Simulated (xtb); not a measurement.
# SiNH4O2 (SMILES N[SiH]([O])O): GFN1-xTB

Aim: the vertical ionisation energy of SiNH4O2 at GFN1-xTB, from 2 runs. 

Program for the calculation: xtb 6.7.1.

6 further runs of the same task are left out: 6 set aside as unsound or not needed.

## Step 1: Starting point

The species is SiNH4O2 (8 atoms), meant as a doublet with charge 0. SMILES: `N[SiH]([O])O`. Geometry: optimised at GFN2-xTB. This is one conformer, not always the lowest.

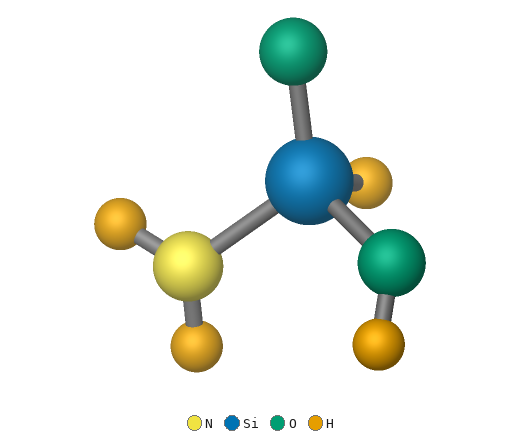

Viewed from a chosen angle; nitrogen yellow, silicon blue, oxygen teal, hydrogen amber.

## Step 2: Energy and gradient at GFN1-xTB

The input, .CHRG:

```
0
```

The input, .UHF:

```
1
```

The input, start.xyz:

```xyz
8
H4NO2Si
N     -0.429490     1.067500    -0.126690
Si     0.581020    -0.331440     0.230550
O      1.900140    -0.141720     0.976090
O     -0.431760    -1.548740     0.590350
H      0.036820     1.956850    -0.182790
H     -1.191620     1.022790    -0.783350
H      0.998380    -0.594400    -1.202360
H     -1.371280    -1.487930     0.442500
```

Started as:

```bash
$ xtb start.xyz --gfn 1 --json --grad | tee start.out
```

Log:

```text
* xtb version 6.7.1
[...]
          :  # basis functions                  30          :
[...]
          :  # electrons                        25          :
[...]
          :  Hamiltonian                  GFN1-xTB          :
[...]
          :  net charge                          0          :
          :  unpaired electrons                  1          :
[...]
   *** convergence criteria satisfied after 13 iterations ***
[...]
         ::                     SUMMARY                     ::
         :::::::::::::::::::::::::::::::::::::::::::::::::::::
         :: total energy             -16.721249487452 Eh    ::
         :: gradient norm              0.029431838383 Eh/a0 ::
         :: HOMO-LUMO gap              7.565317962019 eV    ::
         ::.................................................::
         :: SCC energy               -16.847447972025 Eh    ::
         :: -> electrostatic           0.096076611613 Eh    ::
         :: repulsion energy           0.128246470215 Eh    ::
         :: dispersion energy         -0.002047985642 Eh    ::
         :: halogen bond corr.         0.000000000000 Eh    ::
         :: add. restraining           0.000000000000 Eh    ::
         :: total charge               0.000000000000 e     ::
         :::::::::::::::::::::::::::::::::::::::::::::::::::::
[...]
        13        1.0000           -0.4232760             -11.5179 (HOMO)
        14                         -0.1452557              -3.9526 (LUMO)
[...]
     #   Z sym  total        # sym  WBO       # sym  WBO       # sym  WBO
 ---------------------------------------------------------------------------
     1   7 N    3.238 --     2 Si   1.034     6 H    0.934     5 H    0.928
                             7 H    0.176     3 O    0.130
     2  14 Si   5.162 --     3 O    2.068     4 O    1.329     1 N    1.034
                             7 H    0.676
     3   8 O    2.298 --     2 Si   2.068     1 N    0.130
     4   8 O    2.248 --     2 Si   1.329     8 H    0.847
     5   1 H    0.958 --     1 N    0.928
     6   1 H    0.964 --     1 N    0.934
     7   1 H    0.921 --     2 Si   0.676     1 N    0.176
     8   1 H    0.881 --     4 O    0.847
 ---------------------------------------------------------------------------
[...]
          | TOTAL ENERGY              -16.721249487452 Eh   |
          | GRADIENT NORM               0.029431838383 Eh/α |
          | HOMO-LUMO GAP               7.565317962019 eV   |
           -------------------------------------------------
[...]
```

Standard error:

```text
normal termination of xtb
```

It took 0.025 s on 1 thread of Intel Xeon 6975P-C (Granite Rapids), shared host.

## Step 3: The singlet cation: the charge distribution at GFN1-xTB

The input, .CHRG:

```
1
```

The input, .UHF:

```
0
```

The input, geo.gen:

```
8 C
 N Si O H
   1  1     -0.42949000      1.06750000     -0.12669000
   2  2      0.58102000     -0.33144000      0.23055000
   3  3      1.90014000     -0.14172000      0.97609000
   4  3     -0.43176000     -1.54874000      0.59035000
   5  4      0.03682000      1.95685000     -0.18279000
   6  4     -1.19162000      1.02279000     -0.78335000
   7  4      0.99838000     -0.59440000     -1.20236000
   8  4     -1.37128000     -1.48793000      0.44250000
```

Started as:

```bash
$ xtb --gfn 1 --cma --lmo --parallel 1 -- geo.gen > geo.out
```

Log:

```text
* xtb version 6.7.1
[...]
          :  # basis functions                  30          :
[...]
          :  # electrons                        24          :
[...]
          :  Hamiltonian                  GFN1-xTB          :
[...]
          :  net charge                          1          :
          :  unpaired electrons                  0          :
[...]
   *** convergence criteria satisfied after 16 iterations ***
[...]
         ::                     SUMMARY                     ::
         :::::::::::::::::::::::::::::::::::::::::::::::::::::
         :: total energy             -16.169759618127 Eh    ::
         :: gradient norm              0.064622618339 Eh/a0 ::
         :: HOMO-LUMO gap              0.928479651146 eV    ::
         ::.................................................::
         :: SCC energy               -16.295958102701 Eh    ::
         :: -> electrostatic           0.162578004504 Eh    ::
         :: repulsion energy           0.128246470215 Eh    ::
         :: dispersion energy         -0.002047985642 Eh    ::
         :: halogen bond corr.         0.000000000000 Eh    ::
         :: add. restraining           0.000000000000 Eh    ::
         :: total charge               1.000000000000 e     ::
         :::::::::::::::::::::::::::::::::::::::::::::::::::::
[...]
        12        2.0000           -0.7138725             -19.4255 (HOMO)
        13                         -0.6797515             -18.4970 (LUMO)
[...]
     #   Z sym  total        # sym  WBO       # sym  WBO       # sym  WBO
 ---------------------------------------------------------------------------
     1   7 N    3.473 --     2 Si   1.035     6 H    0.900     5 H    0.892
                             7 H    0.323     3 O    0.254
     2  14 Si   5.021 --     3 O    2.054     4 O    1.449     1 N    1.035
                             7 H    0.425
     3   8 O    2.481 --     2 Si   2.054     1 N    0.254     7 H    0.114
     4   8 O    2.381 --     2 Si   1.449     8 H    0.796
     5   1 H    0.920 --     1 N    0.892
     6   1 H    0.929 --     1 N    0.900
     7   1 H    0.885 --     2 Si   0.425     1 N    0.323     3 O    0.114
     8   1 H    0.830 --     4 O    0.796
 ---------------------------------------------------------------------------
[...]
          | TOTAL ENERGY              -16.169759618127 Eh   |
          | GRADIENT NORM               0.064622618339 Eh/α |
          | HOMO-LUMO GAP               0.928479651146 eV   |
           -------------------------------------------------
[...]
```

Standard error:

```text
normal termination of xtb
```

It took 0.029 s on 1 thread of Intel Xeon 6975P-C (Granite Rapids), shared host.

Atomic charges (e):

```csv
atom,Mulliken,CM5
N1,-0.204,-0.619
Si2,+0.632,+0.570
O3,-0.305,-0.313
O4,-0.427,-0.603
H5,+0.288,+0.484
H6,+0.270,+0.463
H7,+0.333,+0.421
H8,+0.413,+0.596
```

## Step 4: Outcome

At GFN1-xTB:

```
                                          quantity         value
                     doublet SiNH4O2: total energy  -16.72125 Eh
                    doublet SiNH4O2: dipole moment        8.60 D
      doublet SiNH4O2: HOMO energy (partly filled)     -11.52 eV
                      doublet SiNH4O2: LUMO energy      -3.95 eV
                doublet SiNH4O2: dispersion energy  -5.38 kJ/mol
         doublet SiNH4O2: largest force on an atom    0.988 eV/Å
                      singlet cation: total energy  -16.16976 Eh
                       singlet cation: HOMO energy     -19.43 eV
                       singlet cation: LUMO energy     -18.50 eV
                     singlet cation: HOMO–LUMO gap       0.93 eV
                 singlet cation: dispersion energy  -5.38 kJ/mol
vertical ionisation energy (to the singlet cation)     15.007 eV
```

What this shows: Removing an electron at fixed nuclei costs 15.01 eV (1448 kJ/mol). The largest force (doublet SiNH4O2) is 0.99 eV/Å: the shape isn't a stationary point for this species at this level. Only the singlet of the ionised species was computed; a triplet could lie lower. No empirical shift is applied, and without it xTB methods put this difference several eV too high. Mulliken charges (singlet cation) run from -0.43 on O4 to +0.63 on Si2.
